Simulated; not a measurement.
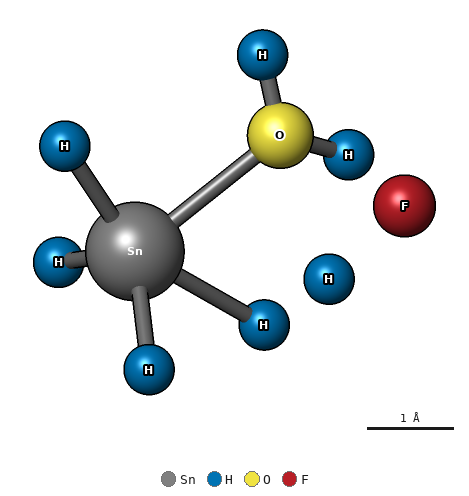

Figure 1. The structure as given in the input (ball-and-stick view, seen at a tilt). Sticks mark near contacts.

SnH₇OF: molecular dynamics (part 1 of 3)

- system: SnH₇OF
- method: UKS PBE0-D4/def2-SVP

It belongs to a series of runs on one base structure; here: dynamics from the highest image of the converged band.

Log:
```
Engine: dft, x86_64-unknown-linux-gnu
Functional definition: PBE0
  parameter a = 0.25
  parameter kappa = 0.804
  parameter beta = 0.06672455060314922
  exchange = (1 - a)*pbe_x(kappa = kappa, mu = beta*pi^2/3) + a*exact_x
  correlation = pbe_c(beta = beta)
1033 factors; integrals over basis functions are off by at most 3.7e-4 eV
mean field evaluation 1: about -10694.9101 eV, gradient 3.4e1 eV
mean field evaluation 2: about -10689.4735 eV, gradient 5.1e1 eV
mean field evaluation 4: about -10698.7023 eV, gradient 2.3e0 eV
mean field evaluation 8: about -10698.7366 eV, gradient 5.0e-2 eV
mean field evaluation 16: about -10698.7367 eV, gradient 1.7e-5 eV
mean field -10698.73666110 eV, -393.1713204311 hartree, gradient 1.7e-5 eV, S^2 0.000000; 0 other end points of the search recorded, 0 dependent functions left out
the calculation of the forces begins
reference -10698.73669004 eV, -393.1713214949 hartree; 23, 23 occupied and 66, 66 virtual orbitals, 1033 factors
md step     0: t =     0.00 fs  T =   100.0 K  F+E_penalty+E_count = -10698.86211216 eV  E_kin = 0.103408 eV  conserved = -10698.75870416 eV  (28 SCF iters)
these checks for a lower state are left out or cut short: starts, cluster_reference, orbital_swaps, neighbouring_geometries, increment
1033 factors; integrals over basis functions are off by at most 3.6e-4 eV
mean field -10698.73536604 eV, -393.1712728386 hartree, gradient 1.3e-5 eV, S^2 0.000000; 0 other end points of the search recorded, 0 dependent functions left out
the calculation of the forces begins
reference -10698.73539498 eV, -393.1712739022 hartree; 23, 23 occupied and 66, 66 virtual orbitals, 1033 factors
md step     1: t =     0.50 fs  T =    98.6 K  F+E_penalty+E_count = -10698.86069898 eV  E_kin = 0.102003 eV  conserved = -10698.75869628 eV  (32 SCF iters)
[... from here on the SCF iterations and repeated set-up lines of each step are left out, up to the last step ...]
md step     2: t =     1.00 fs  T =    95.2 K  F+E_penalty+E_count = -10698.85716250 eV  E_kin = 0.098492 eV  conserved = -10698.75867044 eV  (31 SCF iters)
md step     3: t =     1.50 fs  T =    90.2 K  F+E_penalty+E_count = -10698.85192708 eV  E_kin = 0.093297 eV  conserved = -10698.75863052 eV  (27 SCF iters)
md step     4: t =     2.00 fs  T =    84.2 K  F+E_penalty+E_count = -10698.84563756 eV  E_kin = 0.087055 eV  conserved = -10698.75858298 eV  (26 SCF iters)
md step     5: t =     2.50 fs  T =    77.9 K  F+E_penalty+E_count = -10698.83905645 eV  E_kin = 0.080521 eV  conserved = -10698.75853576 eV  (25 SCF iters)
md step     6: t =     3.00 fs  T =    72.0 K  F+E_penalty+E_count = -10698.83293832 eV  E_kin = 0.074441 eV  conserved = -10698.75849685 eV  (25 SCF iters)
md step     7: t =     3.50 fs  T =    67.1 K  F+E_penalty+E_count = -10698.82790431 eV  E_kin = 0.069432 eV  conserved = -10698.75847247 eV  (25 SCF iters)
md step     8: t =     4.00 fs  T =    63.7 K  F+E_penalty+E_count = -10698.82434267 eV  E_kin = 0.065876 eV  conserved = -10698.75846620 eV  (25 SCF iters)
md step     9: t =     4.50 fs  T =    61.8 K  F+E_penalty+E_count = -10698.82235402 eV  E_kin = 0.063876 eV  conserved = -10698.75847783 eV  (26 SCF iters)
md step    10: t =     5.00 fs  T =    61.2 K  F+E_penalty+E_count = -10698.82175443 eV  E_kin = 0.063251 eV  conserved = -10698.75850355 eV  (25 SCF iters)
md step    11: t =     5.50 fs  T =    61.5 K  F+E_penalty+E_count = -10698.82213635 eV  E_kin = 0.063600 eV  conserved = -10698.75853640 eV  (26 SCF iters)
md step    12: t =     6.00 fs  T =    62.3 K  F+E_penalty+E_count = -10698.82297534 eV  E_kin = 0.064407 eV  conserved = -10698.75856833 eV  (27 SCF iters)
md step    13: t =     6.50 fs  T =    63.0 K  F+E_penalty+E_count = -10698.82375391 eV  E_kin = 0.065161 eV  conserved = -10698.75859244 eV  (31 SCF iters)
md step    14: t =     7.00 fs  T =    63.3 K  F+E_penalty+E_count = -10698.82406940 eV  E_kin = 0.065465 eV  conserved = -10698.75860446 eV  (31 SCF iters)
md step    15: t =     7.50 fs  T =    63.0 K  F+E_penalty+E_count = -10698.82370418 eV  E_kin = 0.065101 eV  conserved = -10698.75860346 eV  (31 SCF iters)
md step    16: t =     8.00 fs  T =    62.0 K  F+E_penalty+E_count = -10698.82265134 eV  E_kin = 0.064061 eV  conserved = -10698.75859003 eV  (30 SCF iters)
md step    17: t =     8.50 fs  T =    60.5 K  F+E_penalty+E_count = -10698.82110629 eV  E_kin = 0.062540 eV  conserved = -10698.75856663 eV  (30 SCF iters)
md step    18: t =     9.00 fs  T =    58.9 K  F+E_penalty+E_count = -10698.81943005 eV  E_kin = 0.060893 eV  conserved = -10698.75853687 eV  (30 SCF iters)
md step    19: t =     9.50 fs  T =    57.6 K  F+E_penalty+E_count = -10698.81809204 eV  E_kin = 0.059587 eV  conserved = -10698.75850524 eV  (27 SCF iters)
md step    20: t =    10.00 fs  T =    57.2 K  F+E_penalty+E_count = -10698.81759857 eV  E_kin = 0.059122 eV  conserved = -10698.75847668 eV  (31 SCF iters)
md step    21: t =    10.50 fs  T =    58.0 K  F+E_penalty+E_count = -10698.81841423 eV  E_kin = 0.059958 eV  conserved = -10698.75845598 eV  (31 SCF iters)
md step    22: t =    11.00 fs  T =    60.4 K  F+E_penalty+E_count = -10698.82088613 eV  E_kin = 0.062439 eV  conserved = -10698.75844728 eV  (31 SCF iters)
md step    23: t =    11.50 fs  T =    64.5 K  F+E_penalty+E_count = -10698.82518189 eV  E_kin = 0.066729 eV  conserved = -10698.75845288 eV  (31 SCF iters)
md step    24: t =    12.00 fs  T =    70.4 K  F+E_penalty+E_count = -10698.83125651 eV  E_kin = 0.072784 eV  conserved = -10698.75847251 eV  (30 SCF iters)
md step    25: t =    12.50 fs  T =    77.7 K  F+E_penalty+E_count = -10698.83886176 eV  E_kin = 0.080359 eV  conserved = -10698.75850232 eV  (30 SCF iters)
md step    26: t =    13.00 fs  T =    86.1 K  F+E_penalty+E_count = -10698.84761109 eV  E_kin = 0.089077 eV  conserved = -10698.75853453 eV  (30 SCF iters)
md step    27: t =    13.50 fs  T =    95.3 K  F+E_penalty+E_count = -10698.85710277 eV  E_kin = 0.098544 eV  conserved = -10698.75855845 eV  (31 SCF iters)
md step    28: t =    14.00 fs  T =   104.9 K  F+E_penalty+E_count = -10698.86708194 eV  E_kin = 0.108518 eV  conserved = -10698.75856375 eV  (31 SCF iters)
md step    29: t =    14.50 fs  T =   115.1 K  F+E_penalty+E_count = -10698.87758857 eV  E_kin = 0.119042 eV  conserved = -10698.75854620 eV  (31 SCF iters)
md step    30: t =    15.00 fs  T =   126.2 K  F+E_penalty+E_count = -10698.88900645 eV  E_kin = 0.130493 eV  conserved = -10698.75851305 eV  (30 SCF iters)
md step    31: t =    15.50 fs  T =   138.7 K  F+E_penalty+E_count = -10698.90193536 eV  E_kin = 0.143452 eV  conserved = -10698.75848386 eV  (30 SCF iters)
md step    32: t =    16.00 fs  T =   153.2 K  F+E_penalty+E_count = -10698.91688166 eV  E_kin = 0.158398 eV  conserved = -10698.75848363 eV  (31 SCF iters)
md step    33: t =    16.50 fs  T =   169.6 K  F+E_penalty+E_count = -10698.93388392 eV  E_kin = 0.175356 eV  conserved = -10698.75852826 eV  (31 SCF iters)
md step    34: t =    17.00 fs  T =   187.3 K  F+E_penalty+E_count = -10698.95228399 eV  E_kin = 0.193671 eV  conserved = -10698.75861274 eV  (31 SCF iters)
md step    35: t =    17.50 fs  T =   205.1 K  F+E_penalty+E_count = -10698.97081117 eV  E_kin = 0.212099 eV  conserved = -10698.75871191 eV  (31 SCF iters)
md step    36: t =    18.00 fs  T =   221.6 K  F+E_penalty+E_count = -10698.98797128 eV  E_kin = 0.229178 eV  conserved = -10698.75879292 eV  (30 SCF iters)
md step    37: t =    18.50 fs  T =   235.7 K  F+E_penalty+E_count = -10699.00255305 eV  E_kin = 0.243722 eV  conserved = -10698.75883074 eV  (27 SCF iters)
md step    38: t =    19.00 fs  T =   246.8 K  F+E_penalty+E_count = -10699.01401435 eV  E_kin = 0.255197 eV  conserved = -10698.75881755 eV  (30 SCF iters)
md step    39: t =    19.50 fs  T =   255.1 K  F+E_penalty+E_count = -10699.02260712 eV  E_kin = 0.263844 eV  conserved = -10698.75876265 eV  (30 SCF iters)
md step    40: t =    20.00 fs  T =   261.6 K  F+E_penalty+E_count = -10699.02924386 eV  E_kin = 0.270560 eV  conserved = -10698.75868404 eV  (30 SCF iters)
md step    41: t =    20.50 fs  T =   267.5 K  F+E_penalty+E_count = -10699.03521056 eV  E_kin = 0.276608 eV  conserved = -10698.75860263 eV  (30 SCF iters)
md step    42: t =    21.00 fs  T =   274.0 K  F+E_penalty+E_count = -10699.04183377 eV  E_kin = 0.283297 eV  conserved = -10698.75853700 eV  (30 SCF iters)
md step    43: t =    21.50 fs  T =   282.1 K  F+E_penalty+E_count = -10699.05018230 eV  E_kin = 0.291681 eV  conserved = -10698.75850106 eV  (30 SCF iters)
md step    44: t =    22.00 fs  T =   292.4 K  F+E_penalty+E_count = -10699.06084604 eV  E_kin = 0.302344 eV  conserved = -10698.75850228 eV  (30 SCF iters)
md step    45: t =    22.50 fs  T =   304.9 K  F+E_penalty+E_count = -10699.07382237 eV  E_kin = 0.315283 eV  conserved = -10698.75853978 eV  (30 SCF iters)
md step    46: t =    23.00 fs  T =   319.1 K  F+E_penalty+E_count = -10699.08854311 eV  E_kin = 0.329941 eV  conserved = -10698.75860197 eV  (30 SCF iters)
md step    47: t =    23.50 fs  T =   334.0 K  F+E_penalty+E_count = -10699.10407236 eV  E_kin = 0.345406 eV  conserved = -10698.75866639 eV  (30 SCF iters)
md step    48: t =    24.00 fs  T =   348.9 K  F+E_penalty+E_count = -10699.11946305 eV  E_kin = 0.360757 eV  conserved = -10698.75870590 eV  (30 SCF iters)
md step    49: t =    24.50 fs  T =   363.1 K  F+E_penalty+E_count = -10699.13416780 eV  E_kin = 0.375465 eV  conserved = -10698.75870240 eV  (30 SCF iters)
md step    50: t =    25.00 fs  T =   376.8 K  F+E_penalty+E_count = -10699.14829646 eV  E_kin = 0.389635 eV  conserved = -10698.75866175 eV  (30 SCF iters)
md step    51: t =    25.50 fs  T =   390.6 K  F+E_penalty+E_count = -10699.16250390 eV  E_kin = 0.403886 eV  conserved = -10698.75861758 eV  (30 SCF iters, 3 dispersion substeps)
md step    52: t =    26.00 fs  T =   405.1 K  F+E_penalty+E_count = -10699.17746917 eV  E_kin = 0.418856 eV  conserved = -10698.75861328 eV  (30 SCF iters, 3 dispersion substeps)
md step    53: t =    26.50 fs  T =   420.3 K  F+E_penalty+E_count = -10699.19324376 eV  E_kin = 0.434573 eV  conserved = -10698.75867078 eV  (30 SCF iters, 3 dispersion substeps)
md step    54: t =    27.00 fs  T =   435.3 K  F+E_penalty+E_count = -10699.20893296 eV  E_kin = 0.450163 eV  conserved = -10698.75877042 eV  (30 SCF iters, 3 dispersion substeps)
md step    55: t =    27.50 fs  T =   448.8 K  F+E_penalty+E_count = -10699.22299420 eV  E_kin = 0.464131 eV  conserved = -10698.75886298 eV  (27 SCF iters, 3 dispersion substeps)
md step    56: t =    28.00 fs  T =   459.4 K  F+E_penalty+E_count = -10699.23397800 eV  E_kin = 0.475075 eV  conserved = -10698.75890318 eV  (30 SCF iters, 3 dispersion substeps)
md step    57: t =    28.50 fs  T =   466.5 K  F+E_penalty+E_count = -10699.24122370 eV  E_kin = 0.482348 eV  conserved = -10698.75887541 eV  (30 SCF iters, 3 dispersion substeps)
md step    58: t =    29.00 fs  T =   470.3 K  F+E_penalty+E_count = -10699.24511601 eV  E_kin = 0.486320 eV  conserved = -10698.75879629 eV  (30 SCF iters, 3 dispersion substeps)
md step    59: t =    29.50 fs  T =   472.1 K  F+E_penalty+E_count = -10699.24685323 eV  E_kin = 0.488155 eV  conserved = -10698.75869828 eV  (30 SCF iters, 3 dispersion substeps)
md step    60: t =    30.00 fs  T =   473.2 K  F+E_penalty+E_count = -10699.24795515 eV  E_kin = 0.489344 eV  conserved = -10698.75861153 eV  (24 SCF iters, 3 dispersion substeps)
md step    61: t =    30.50 fs  T =   475.0 K  F+E_penalty+E_count = -10699.24978052 eV  E_kin = 0.491225 eV  conserved = -10698.75855593 eV  (25 SCF iters, 3 dispersion substeps)
md step    62: t =    31.00 fs  T =   478.4 K  F+E_penalty+E_count = -10699.25320321 eV  E_kin = 0.494663 eV  conserved = -10698.75853983 eV  (25 SCF iters, 3 dispersion substeps)
md step    63: t =    31.50 fs  T =   483.4 K  F+E_penalty+E_count = -10699.25847613 eV  E_kin = 0.499915 eV  conserved = -10698.75856085 eV  (25 SCF iters, 3 dispersion substeps)
md step    64: t =    32.00 fs  T =   490.0 K  F+E_penalty+E_count = -10699.26526392 eV  E_kin = 0.506655 eV  conserved = -10698.75860854 eV  (24 SCF iters, 3 dispersion substeps)
md step    65: t =    32.50 fs  T =   497.2 K  F+E_penalty+E_count = -10699.27282194 eV  E_kin = 0.514159 eV  conserved = -10698.75866306 eV  (26 SCF iters, 3 dispersion substeps)
md step    66: t =    33.00 fs  T =   504.4 K  F+E_penalty+E_count = -10699.28031681 eV  E_kin = 0.521618 eV  conserved = -10698.75869887 eV  (31 SCF iters, 3 dispersion substeps)
md step    67: t =    33.50 fs  T =   511.1 K  F+E_penalty+E_count = -10699.28722847 eV  E_kin = 0.528535 eV  conserved = -10698.75869355 eV  (31 SCF iters, 3 dispersion substeps)
md step    68: t =    34.00 fs  T =   517.4 K  F+E_penalty+E_count = -10699.29368255 eV  E_kin = 0.535039 eV  conserved = -10698.75864321 eV  (30 SCF iters, 3 dispersion substeps)
md step    69: t =    34.50 fs  T =   524.1 K  F+E_penalty+E_count = -10699.30048466 eV  E_kin = 0.541911 eV  conserved = -10698.75857356 eV  (30 SCF iters, 3 dispersion substeps)
md step    70: t =    35.00 fs  T =   532.0 K  F+E_penalty+E_count = -10699.30870532 eV  E_kin = 0.550172 eV  conserved = -10698.75853356 eV  (31 SCF iters, 3 dispersion substeps)
md step    71: t =    35.50 fs  T =   541.9 K  F+E_penalty+E_count = -10699.31894294 eV  E_kin = 0.560380 eV  conserved = -10698.75856329 eV  (30 SCF iters, 3 dispersion substeps)
md step    72: t =    36.00 fs  T =   553.2 K  F+E_penalty+E_count = -10699.33073110 eV  E_kin = 0.572069 eV  conserved = -10698.75866164 eV  (30 SCF iters, 3 dispersion substeps)
md step    73: t =    36.50 fs  T =   564.6 K  F+E_penalty+E_count = -10699.34257666 eV  E_kin = 0.583798 eV  conserved = -10698.75877881 eV  (30 SCF iters, 3 dispersion substeps)
md step    74: t =    37.00 fs  T =   574.3 K  F+E_penalty+E_count = -10699.35270792 eV  E_kin = 0.593858 eV  conserved = -10698.75885020 eV  (28 SCF iters, 3 dispersion substeps)
md step    75: t =    37.50 fs  T =   581.4 K  F+E_penalty+E_count = -10699.36004353 eV  E_kin = 0.601202 eV  conserved = -10698.75884105 eV  (30 SCF iters, 3 dispersion substeps)
md step    76: t =    38.00 fs  T =   586.0 K  F+E_penalty+E_count = -10699.36472084 eV  E_kin = 0.605954 eV  conserved = -10698.75876660 eV  (30 SCF iters, 3 dispersion substeps)
md step    77: t =    38.50 fs  T =   589.1 K  F+E_penalty+E_count = -10699.36787959 eV  E_kin = 0.609205 eV  conserved = -10698.75867484 eV  (30 SCF iters, 3 dispersion substeps)
md step    78: t =    39.00 fs  T =   592.2 K  F+E_penalty+E_count = -10699.37094723 eV  E_kin = 0.612337 eV  conserved = -10698.75861056 eV  (30 SCF iters, 3 dispersion substeps)
md step    79: t =    39.50 fs  T =   596.0 K  F+E_penalty+E_count = -10699.37495039 eV  E_kin = 0.616359 eV  conserved = -10698.75859116 eV  (30 SCF iters, 3 dispersion substeps)
md step    80: t =    40.00 fs  T =   601.1 K  F+E_penalty+E_count = -10699.38022274 eV  E_kin = 0.621614 eV  conserved = -10698.75860844 eV  (30 SCF iters, 3 dispersion substeps)
md step    81: t =    40.50 fs  T =   607.2 K  F+E_penalty+E_count = -10699.38651421 eV  E_kin = 0.627871 eV  conserved = -10698.75864286 eV  (30 SCF iters, 3 dispersion substeps)
md step    82: t =    41.00 fs  T =   613.7 K  F+E_penalty+E_count = -10699.39328632 eV  E_kin = 0.634609 eV  conserved = -10698.75867697 eV  (30 SCF iters, 3 dispersion substeps)
md step    83: t =    41.50 fs  T =   620.2 K  F+E_penalty+E_count = -10699.40000033 eV  E_kin = 0.641303 eV  conserved = -10698.75869702 eV  (30 SCF iters, 3 dispersion substeps)
md step    84: t =    42.00 fs  T =   626.3 K  F+E_penalty+E_count = -10699.40635463 eV  E_kin = 0.647664 eV  conserved = -10698.75869028 eV  (30 SCF iters, 3 dispersion substeps)
md step    85: t =    42.50 fs  T =   632.3 K  F+E_penalty+E_count = -10699.41248595 eV  E_kin = 0.653836 eV  conserved = -10698.75864974 eV  (30 SCF iters, 3 dispersion substeps)
md step    86: t =    43.00 fs  T =   638.7 K  F+E_penalty+E_count = -10699.41906232 eV  E_kin = 0.660477 eV  conserved = -10698.75858520 eV  (30 SCF iters, 3 dispersion substeps)
md step    87: t =    43.50 fs  T =   646.5 K  F+E_penalty+E_count = -10699.42710526 eV  E_kin = 0.668576 eV  conserved = -10698.75852963 eV  (30 SCF iters, 3 dispersion substeps)
md step    88: t =    44.00 fs  T =   656.6 K  F+E_penalty+E_count = -10699.43746670 eV  E_kin = 0.678941 eV  conserved = -10698.75852615 eV  (25 SCF iters, 3 dispersion substeps)
md step    89: t =    44.50 fs  T =   668.8 K  F+E_penalty+E_count = -10699.45018613 eV  E_kin = 0.691592 eV  conserved = -10698.75859412 eV  (27 SCF iters, 3 dispersion substeps)
md step    90: t =    45.00 fs  T =   682.3 K  F+E_penalty+E_count = -10699.46421801 eV  E_kin = 0.705513 eV  conserved = -10698.75870503 eV  (27 SCF iters, 3 dispersion substeps)
md step    91: t =    45.50 fs  T =   695.4 K  F+E_penalty+E_count = -10699.47786939 eV  E_kin = 0.719073 eV  conserved = -10698.75879641 eV  (27 SCF iters, 3 dispersion substeps)
md step    92: t =    46.00 fs  T =   706.8 K  F+E_penalty+E_count = -10699.48973582 eV  E_kin = 0.730919 eV  conserved = -10698.75881706 eV  (27 SCF iters, 3 dispersion substeps)
md step    93: t =    46.50 fs  T =   716.3 K  F+E_penalty+E_count = -10699.49946956 eV  E_kin = 0.740705 eV  conserved = -10698.75876408 eV  (27 SCF iters, 3 dispersion substeps)
md step    94: t =    47.00 fs  T =   724.5 K  F+E_penalty+E_count = -10699.50783538 eV  E_kin = 0.749156 eV  conserved = -10698.75867966 eV  (26 SCF iters, 3 dispersion substeps)
md step    95: t =    47.50 fs  T =   732.5 K  F+E_penalty+E_count = -10699.51609716 eV  E_kin = 0.757484 eV  conserved = -10698.75861351 eV  (27 SCF iters, 3 dispersion substeps)
md step    96: t =    48.00 fs  T =   741.4 K  F+E_penalty+E_count = -10699.52526888 eV  E_kin = 0.766679 eV  conserved = -10698.75859012 eV  (27 SCF iters, 3 dispersion substeps)
md step    97: t =    48.50 fs  T =   751.5 K  F+E_penalty+E_count = -10699.53572389 eV  E_kin = 0.777120 eV  conserved = -10698.75860410 eV  (27 SCF iters, 3 dispersion substeps)
```

Time and hardware: the PBE0-D4/def2-SVP dynamics run behind this (10 atoms in its input) took 6.3 min of wall time on 2 threads of AMD EPYC 9R14 (Zen 4), with a peak memory of 0.27 GiB. Launch command: `dft run input.yaml --threads 2 --pin off --max-ram 3072MiB --backend cpu --events-out ev --progress --plain --runs-dir out`. The host was shared with other jobs. The program was a development build.
